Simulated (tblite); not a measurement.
**C3H4F3O: frequency calculation**

System: C3H4F3O, multiplicity 2.
Method: GFN2-xTB harmonic vibrations, gas phase (tblite 0.8.0).

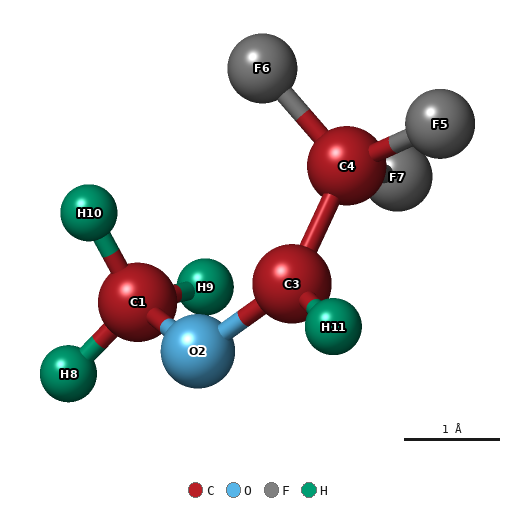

Fig. 1: The structure (ball-and-stick view, seen at a tilt; atoms are numbered from 1 in the order of the input). Bond lengths as drawn: C–C 1.47 Å, C–F 1.34 to 1.36 Å, C–H 1.07 to 1.09 Å and C–O 1.35 to 1.41 Å.

Input
```
{"job": {"kind": "ir", "xc": "GFN2-xTB", "basis": "xTB"}, "charge": 0, "multiplicity": 2}
C      1.563586    -0.399775    -0.146952
O      0.770021     0.444524    -0.953084
C     -0.539704     0.580354    -0.667236
C     -1.268237    -0.171987     0.363873
F     -2.558263     0.172941     0.378319
F     -0.803665     0.014399     1.629415
F     -1.236870    -1.527086     0.204760
H      2.559314    -0.375727    -0.585374
H      1.188021    -1.426540    -0.148110
H      1.607671    -0.037646     0.884455
H     -1.080689     1.238015    -1.319248
```

The first line tells a small driver script what to run in tblite; the rest is the geometry in Å.

Launch command:
```bash
OMP_NUM_THREADS=1 python <driver script> task.json out
```

The program's output
```
mode    cm-1     km/mol
  1      28.6      1.44
  2     100.2      0.07
  3     178.5      5.65
  4     188.7      0.59
  5     267.4     22.73
  6     307.7      1.53
  7     364.2      0.72
  8     436.8      3.25
  9     490.3     12.09
 10     499.8     17.41
 11     652.1     34.07
 12     806.3     52.02
 13     904.5    368.46
 14     960.4    102.43
 15    1048.1    125.49
 16    1101.0      0.20
 17    1122.5    144.33
 18    1163.1    120.13
 19    1209.8     46.08
 20    1396.2      0.23
 21    1430.0     11.15
 22    1456.4     10.61
 23    1461.2      9.29
 24    2953.1     10.23
 25    2970.3     10.69
 26    3040.1      3.95
 27    3165.0      0.65
ZPE 177.658  H(298)-E 201.185  G(298)-E 91.231 kJ/mol  S 368.79 J/(mol K)
```

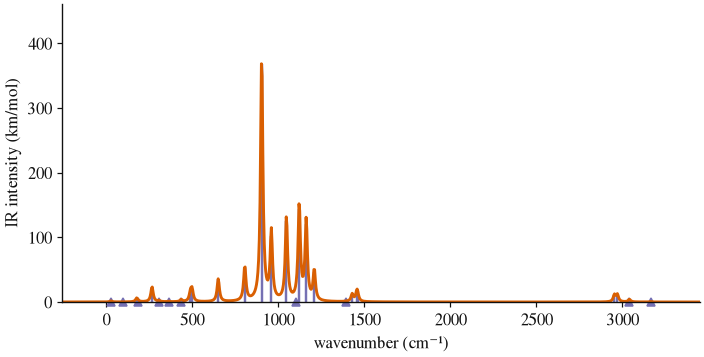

Fig. 2: Harmonic infrared spectrum, unscaled: sticks (degenerate modes added up, dark ones marked on the axis) with a Lorentzian envelope of 16 cm⁻¹ full width, scaled to the tallest stick. 27 modes from 29 to 3165 cm⁻¹, none imaginary. The strongest line is at 904 cm⁻¹ (368 km/mol).

Summary

```json
{"quantity": "outcome", "value": "converged"}
{"quantity": "total energy", "value": "−725.2995 eV"}
{"quantity": "zero-point energy", "value": "42.4610 kcal/mol"}
{"quantity": "hardware", "value": "1 CPU thread, shared host"}
{"quantity": "peak memory", "value": "0.31 GiB"}
```

Timing: the GFN2-xTB harmonic vibrations run behind this (11 atoms in its input) took 0.25 s of wall time on one thread of Arm Neoverse V1. The machine was shared with other jobs.
